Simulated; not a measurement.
# SnSe (CsCl type): Wannier functions and tight-binding models

Aim: build maximally localised Wannier functions for SnSe (CsCl type) from several sets of trial orbitals, and check spreads and centres, and how well the models interpolate the bands. The runs, in order: PBE, anion s p, 4×4×4; PBE, anion p, 4×4×4; PBE, all s p, disentangled, 4×4×4; r2SCAN, anion s p, 4×4×4; r2SCAN, anion p, 4×4×4; r2SCAN, all s p, disentangled, 4×4×4 (level, trial orbitals, Wannier mesh).

Program: an electronic-structure code. Level of theory: plane waves, PAW. These are calculated values, not measurements.

2 further runs of the same task are left out: 2 that didn't finish. Runs told in other sessions of the task aren't counted.

### Step 1. Starting point

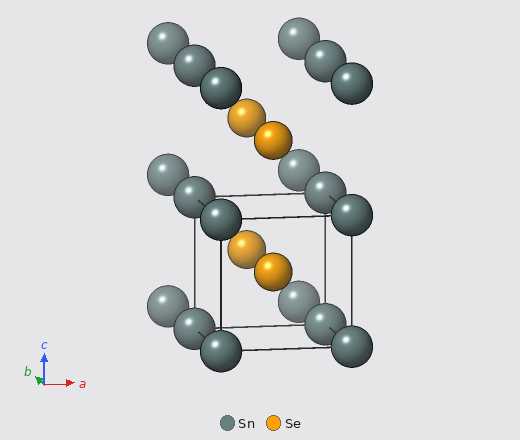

Start, viewed slightly off an axis; tin teal, selenium orange. 1×2×2 cells are drawn. Atoms on the faces are drawn again on the opposite ones.

As a file:

```cif
data_structure
_symmetry_space_group_name_H-M 'P 1'
_symmetry_Int_Tables_number 1
_cell_length_a 3.6654
_cell_length_b 3.6654
_cell_length_c 3.6654
_cell_angle_alpha 90.000
_cell_angle_beta 90.000
_cell_angle_gamma 90.000
_cell_volume 49.24
loop_
_atom_site_label
_atom_site_type_symbol
_atom_site_fract_x
_atom_site_fract_y
_atom_site_fract_z
_atom_site_occupancy
Sn1 Sn 0.00000 0.00000 0.00000 1
Se1 Se 0.50000 0.50000 0.50000 1
```

The cell was relaxed beforehand with r2SCAN; those runs aren't shown. No run includes spin-orbit coupling, which matters for Sn.

### Step 2. PBE, anion s p, 4×4×4

Contents of input.yaml:

```yaml
crystal:
  lattice:
    - [3.6653564515, 0.0, 0.0]
    - [0.0, 3.6653564515, 0.0]
    - [0.0, 0.0, 3.6653564515]
  atoms:
    - { symbol: Sn, position: [0.0, 0.0, 0.0] }
    - { symbol: Se, position: [0.5, 0.5, 0.5] }
kpoints:
  mp_grid: { grid: [6, 6, 6] }
  band_path:
    path:
      - [[0.0, 0.0, 0.0], [-1.015058792736e-50, 0.5, -7.975894091114e-69], [0.5, 0.5, -8.757356298429e-35], [0.0, 0.0, 0.0], [0.5, 0.5, 0.5], [-1.015058792736e-50, 0.5, -7.975894091114e-69]]
      - [[0.5, 0.5, 0.5], [0.5, 0.5, -8.757356298429e-35]]
    npoints: 10
hamiltonian:
  xc: pbe
scf:
  occupations: { method: fermi_dirac, width: 0.02 }
  n_extra_bands: 6
output:
  forces: false
  stress: false
  eigenvalues: true
  wannier:
    kmesh: [4, 4, 4]
    projections: [{ species: Se, l: s, shell: 4 }, { species: Se, l: p, shell: 4 }]
    minimise: true
    write_hr: true
    conv_tol: 1.0e-08
    max_iter: 3000
```

The run is started by

```
> dft run input.yaml --threads 4 --pin off --max-ram 3686MiB --backend cpu --events-out ev --progress --plain --runs-dir out
```

Standard output, cut to the lines that bear on the results:

```text
Warning: RAYON_NUM_THREADS=4 ignored (pool sized by the plan → 4); use --threads N
scf.n_extra_bands = 6 over 15 filled bands (N_el = 30.0): the run solves 21 bands
[...]
Pseudopotentials: kind: paw
Pseudopotential: Sn, paw, valence charge 14, recommended cutoff 420 eV (normal), Sn.paw
Pseudopotential: Se, paw, valence charge 16, recommended cutoff 420 eV (normal), Se.paw
Functional definition: PBE
[...]
Crystal: 2 atoms, lattice volume = 49.243 Å³
Basis set: ecut = 420 eV, 949 PW (Γ)
Bands: 21, of which v1, the nominal top of the filled ones, is band 15 counted from 1 (14 counted from 0)
Symmetry: 48 space group operations
Space group: Pm-3m (ITA 221), of the structure as read, at distance tolerance 3.7e-5 Å
k-points: 20 of 216
[...]
NSCF: frozen V_eff on 62 k-points
NSCF: frozen V_eff on 13 k-points
the Wannier pass solved 13 of the 64 points of its mesh, and has the states at the others by symmetry: states obtained by the crystal's operations at points that were solved too leave a residual of 2.56e-13 eV (read by the count's bands and the next), within 4.17e-6 eV
SCF converged after 6 iterations
Free energy (F): -11493.649029 eV
[...]
E sigma→0 (E₀):  -11493.647609 eV
Entropy (-TS):   -0.002841 eV (-1.421 meV/atom)
Fermi energy:    10.127311 eV
[...]
--- Band table (eV; the first three rows and the last of 20) ---
[... band rows left out ...]
[...]
Wannier search: line search 1 of at most 3000: gauge-dependent spread (as the search counts it) 2.3426656 Å², largest recent change 4.7e-2 Å² and fall left 1.1e-4 Å² against conv_tol 1.0e-8 Å², 0 stops escaped
```

Run time: 1.2 s. Hardware: 4 threads of Intel Xeon Platinum 8259CL at 2.50GHz (Skylake/Cascade Lake), shared host; peak memory 0.38 GiB.

wannier.win, as written (k points left out):

```
! dft wannier90 interface
! projections by site (counted from 0) and shell: 1 4S, 1 4P
! states of the run's bands (counted from 1): 11-11, combinations of 12-15
! their least projectability: 0.6571
num_bands = 4
num_wann  = 4
num_iter  = 2000
conv_tol = 1e-8
conv_window = 5
guiding_centres = true
write_hr = true

begin unit_cell_cart
Ang
  3.6653564515  0.0  0.0
  0.0  3.6653564515  0.0
  0.0  0.0  3.6653564515
end unit_cell_cart

begin atoms_frac
Sn  0.0  0.0  0.0
Se  0.5  0.5  0.5
end atoms_frac

mp_grid = 4 4 4
```

wannier.win names the bands that the functions span: 11, combinations of 12-15 (counted from 1; 15 are filled by count, though the bands overlap). Combinations are drawn from entangled bands, so such a model needn't follow any one band.

The head of wannier.spreads.toml:

```toml
omega_i_ang2 = 7.7175778174532965
omega_d_ang2 = 0.0029138698003057643
omega_od_ang2 = 1.429881066028773
omega_total_ang2 = 9.150372753282376
least_projectability = 0.6571323311467899
b_vectors_match_mmn = true
n_iter = 40
converged = true
rejected_fitted_steps = 0
```

The functions (centres in Å, on-site energies from the highest level of the last filled band):

```csv
n,x,y,z,spread (Å²),on-site (eV),nearest atoms,distance (Å)
1,1.493,1.493,1.493,2.208,-6.280,Se2,0.59
2,1.737,1.737,2.381,2.314,-5.753,Se2,0.56
3,2.381,1.737,1.737,2.314,-5.753,Se2,0.56
4,1.737,2.381,1.737,2.314,-5.753,Se2,0.56
```

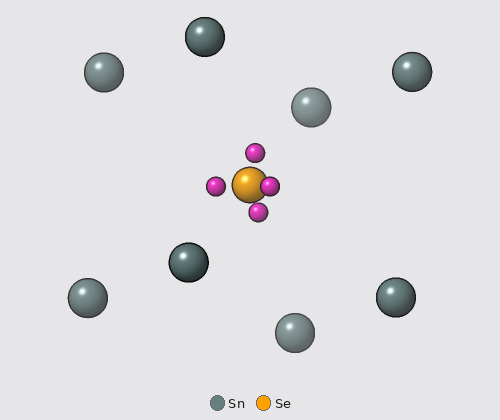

The centres of one cell as small magenta balls, with the atoms within 3.1 Å of them; no cell is drawn.

The largest hoppings ⟨m, 0|H|n, R⟩, one of each Hermitian pair (signs follow the phases of the functions):

```csv
m,n,R,distance (Å),t (eV)
1,2,0 0 0,0.95,-2.407
1,3,0 0 0,0.95,-2.407
1,4,0 0 0,0.95,-2.407
2,3,0 0 0,0.91,-2.162
2,4,0 0 0,0.91,-2.162
3,4,0 0 0,0.91,-2.162
2,1,0 0 1,2.80,-0.795
3,1,1 0 0,2.80,-0.795
```

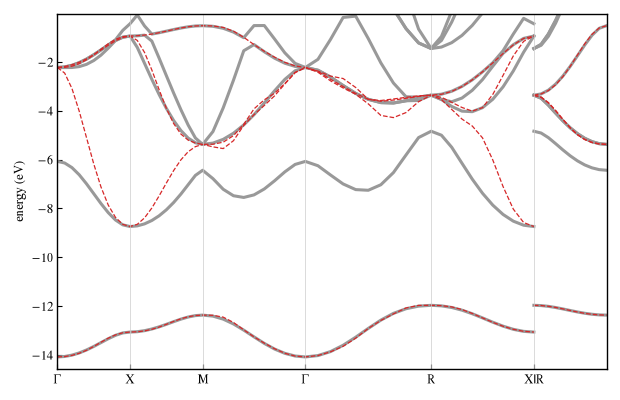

Computed bands near the Fermi level, where this level leaves no gap (grey) and the bands interpolated from the model (red, dashed), from the highest level of the last filled band. Only the window of the computed bands is shown.

Along the path each interpolated band stays within 0.08, 1.89, 0.47, 0.29 eV of the nearest computed level, from the lowest band up.

Misses of an eV or more mean that the model does not follow those bands.

### Step 3. PBE, anion p, 4×4×4

Changes to input.yaml since step 2:

```diff
@@ -26,3 +26,3 @@
     kmesh: [4, 4, 4]
-    projections: [{ species: Se, l: s, shell: 4 }, { species: Se, l: p, shell: 4 }]
+    projections: [{ species: Se, l: p, shell: 4 }]
     minimise: true
```

The run is started by

```
> dft run input.yaml --threads 4 --pin off --max-ram 3686MiB --backend cpu --events-out ev --progress --plain --runs-dir out
```

Standard output:

```text
Warning: RAYON_NUM_THREADS=4 ignored (pool sized by the plan → 4); use --threads N
scf.n_extra_bands = 6 over 15 filled bands (N_el = 30.0): the run solves 21 bands
Engine: dft, x86_64-unknown-linux-gnu
[... 4 set-up lines as earlier in the session ...]
  parameter kappa = 0.804
  parameter beta = 0.06672455060314922
  exchange = pbe_x(kappa = kappa, mu = beta*pi^2/3)
  correlation = pbe_c(beta = beta)
Crystal: 2 atoms, lattice volume = 49.243 Å³
Basis set: ecut = 420 eV, 949 PW (Γ)
Bands: 21, of which v1, the nominal top of the filled ones, is band 15 counted from 1 (14 counted from 0)
[... 2 set-up lines as earlier in the session ...]
k-points: 20 of 216
Non-local potential: Sn, projectors of the file, l = 0: 2, l = 1: 2, l = 2: 2, l = 3: 2
Non-local potential: Se, projectors of the file, l = 0: 2, l = 1: 2, l = 2: 3, l = 3: 1
PAW form: soft (Blöchl's): semilocal exchange-correlation on the pseudo side does not see the compensation charge
PAW one-centre angular grid: Sn, 590 points (default); XC on 64 Gauss nodes
PAW one-centre angular grid: Se, 590 points (default); XC on 64 Gauss nodes
Initial density: superposition of atomic densities (neutral atoms: chi_scale 0, normalization atom), corrected by the library's trained network
Initial wavefunctions: pseudopotential atomic-orbital guess
Functional: x = pbe(κ = 0.804, μ = 0.2195149727645171), c = pbe(β = 0.06672455060314922)
SCF iter   1: F=—  HF=-11493.649948 eV  |F-HF|=—  |Δ(HF+E_count)|=         —  Δρ=9.25e-4  dr2=2.38e-4  ethr=1.77e-3  ⟨swp⟩=6.9  Hψ=2163  notcnv=0
preconditioner: auto → Resta (q_TF=auto, 2.512 Å⁻¹)  ε∞=2.5  [insulator: Δε(μ)=0.236 eV  Ē_g=19.523 eV  σ=0.020 eV  W_gap=0.55  n_scr=18 (ndim 8)  ℏωp=23.7 eV  f_vac=0.000  D(μ)=2.36/eV (n_scr^D=18)  ε∞_Penn≈2.5]
SCF iter   2: F=—  HF=-11493.648975 eV  |F-HF|=—  |Δ(HF+E_count)|=   9.73e-4  Δρ=4.68e-4  dr2=6.70e-5  ethr=7.95e-7  ⟨swp⟩=2.3  Hψ=921  notcnv=0  defer=8
SCF iter   3: F=—  HF=-11493.649016 eV  |F-HF|=—  |Δ(HF+E_count)|=   4.14e-5  Δρ=2.46e-4  dr2=2.35e-5  ethr=2.23e-7  ⟨swp⟩=2.3  Hψ=700  notcnv=0  defer=8
SCF iter   4: F=—  HF=-11493.649030 eV  |F-HF|=—  |Δ(HF+E_count)|=   1.34e-5  Δρ=3.47e-5  dr2=1.10e-6  ethr=7.83e-8  ⟨swp⟩=2.0  Hψ=478  notcnv=0  defer=8
iter 5 did not close the SCF: its close was put off for the readings that it lacked (scf_convergence_deferred on its scf_iter line)
SCF iter   5: F=-11493.649029 eV  HF=-11493.649029 eV  |F-HF|=2.66e-9  |Δ(HF+E_count)|=   3.85e-7  Δρ=6.63e-6  dr2=1.22e-8  ethr=3.65e-9  ⟨swp⟩=2.0  Hψ=688  notcnv=0  defer=8
SCF iter   6: F=-11493.649029 eV  HF=-11493.649029 eV  |F-HF|=1.04e-10  |Δ(HF+E_count)|=   7.60e-9  Δρ=1.06e-6  dr2=3.22e-10  ethr=4.06e-11  ⟨swp⟩=3.9  Hψ=1603  notcnv=0
SCF 1 converged in 6 iterations: F = -11493.649029 eV  dr2 = 3.22e-10
NSCF: frozen V_eff on 62 k-points
NSCF: frozen V_eff on 13 k-points
the Wannier pass solved 13 of the 64 points of its mesh, and has the states at the others by symmetry: states obtained by the crystal's operations at points that were solved too leave a residual of 2.56e-13 eV (read by the count's bands and the next), within 4.17e-6 eV
SCF converged after 6 iterations
Free energy (F): -11493.649029 eV
Harris-Foulkes:  -11493.649029 eV  (|F-HF|=1.04e-10)
Internal energy: -11493.646188 eV  (E = F + TS)
E sigma→0 (E₀):  -11493.647609 eV
Entropy (-TS):   -0.002841 eV (-1.421 meV/atom)
Fermi energy:    10.127311 eV
--- Per-component energies (eV) ---
  E_band       = -434.194288
  E_kinetic    = 303.194221
  E_local      = -3040.329687  (includes V_loc(G=0)·N_el)
  E_nonlocal   = -628.524082
  E_hartree    = 1628.544647
  E_xc         = -487.563086
  E_vxc        = -194.848962  (∫ρ·V_xc dr)
  E_paw        = -6044.142240  (= ΣΔE_a)
  E_vpaw       = -130.775398  (= ΣTr[D̂ρ^β])
  E_aug_tail   = -0.000565  (compensation charges beyond the density's cutoff)
  E_ewald      = -3224.825396
  E_smearing   = -0.002841  (= −TS)
  E_closure    = -0.000000  (closes the sum)
  Σ components = -11493.649029   (vs F -11493.649029, Δ=0.00e0)
--- Band table (eV; the first three rows and the last of 20) ---
  k-point 0: bands = ["-37.0374", "-37.0374", "-37.0371", "-37.0371", "-37.0371", "-11.4056", "-11.4056", "-11.3284", "-11.3284", "-11.3284", "-3.5274", "4.4832", "8.3305", "8.3305", "8.3305", "14.5957", "14.5957", "16.3204", "16.3204", "16.3204", "22.7866"]
  k-point 1: bands = ["-37.0374", "-37.0372", "-37.0372", "-37.0372", "-37.0371", "-11.4049", "-11.3904", "-11.3335", "-11.3335", "-11.3280", "-3.3267", "3.8195", "8.3904", "8.5725", "8.5725", "14.3968", "14.8651", "15.5864", "15.5864", "16.7317", "21.7045"]
  k-point 2: bands = ["-37.0374", "-37.0373", "-37.0373", "-37.0371", "-37.0367", "-11.4035", "-11.3599", "-11.3436", "-11.3436", "-11.3271", "-2.8333", "2.5019", "9.0223", "9.1863", "9.1863", "12.3328", "14.1245", "14.1245", "15.6606", "19.2013", "20.0420"]
  k-point 19: bands = ["-37.0375", "-37.0375", "-37.0375", "-37.0360", "-37.0360", "-11.3708", "-11.3708", "-11.3708", "-11.3081", "-11.3081", "-1.4124", "5.7191", "7.1961", "7.1961", "7.1961", "9.1074", "9.1074", "9.1074", "24.2566", "24.2566", "24.2566"]
Wannier search: line search 1 of at most 3000: gauge-dependent spread (as the search counts it) 0.2006345 Å², largest recent change 8.3e-17 Å² and fall left 1.8e-22 Å² against conv_tol 1.0e-8 Å², 0 stops escaped
```

Run time: 1.1 s. Hardware: 4 threads of Intel Xeon Platinum 8259CL at 2.50GHz (Skylake/Cascade Lake), shared host; peak memory 0.38 GiB.

wannier.win names the bands that the functions span: combinations of 12-15 (counted from 1; 15 are filled by count, though the bands overlap). Combinations are drawn from entangled bands, so such a model needn't follow any one band.

The head of wannier.spreads.toml:

```toml
omega_i_ang2 = 9.129244841018053
omega_d_ang2 = 0.00000000000000000000009065194310741918
omega_od_ang2 = 0.2006344776662071
omega_total_ang2 = 9.329879318684261
least_projectability = 0.6571323311467911
b_vectors_match_mmn = true
n_iter = 5
converged = true
rejected_fitted_steps = 0
```

The functions (centres in Å, on-site energies from the highest level of the last filled band):

```csv
n,x,y,z,spread (Å²),on-site (eV),nearest atoms,distance (Å)
1,1.833,1.833,1.833,3.110,-3.425,Se2,0.00
2,1.833,1.833,1.833,3.110,-3.425,Se2,0.00
3,1.833,1.833,1.833,3.110,-3.425,Se2,0.00
```

The largest hoppings ⟨m, 0|H|n, R⟩, one of each Hermitian pair (signs follow the phases of the functions):

```csv
m,n,R,distance (Å),t (eV)
1,1,0 0 1,3.67,1.100
2,2,1 0 0,3.67,1.100
3,3,0 1 0,3.67,1.100
3,3,1 0 0,3.67,-0.325
3,3,0 0 1,3.67,-0.325
1,1,0 1 0,3.67,-0.325
1,1,1 0 0,3.67,-0.325
2,2,0 1 0,3.67,-0.325
```

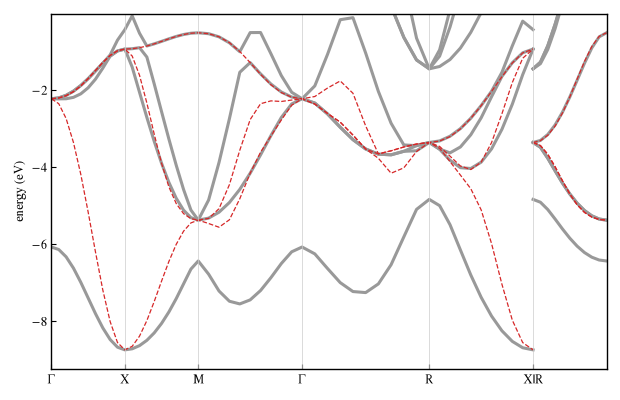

Computed bands near the Fermi level, where this level leaves no gap (grey) and the bands interpolated from the model (red, dashed), from the highest level of the last filled band. Only the window of the computed bands is shown.

Along the path each interpolated band stays within 2.23, 1.39, 1.20 eV of the nearest computed level, from the lowest band up.

Misses of an eV or more mean that the model does not follow those bands.

[end of part 1 of 2]
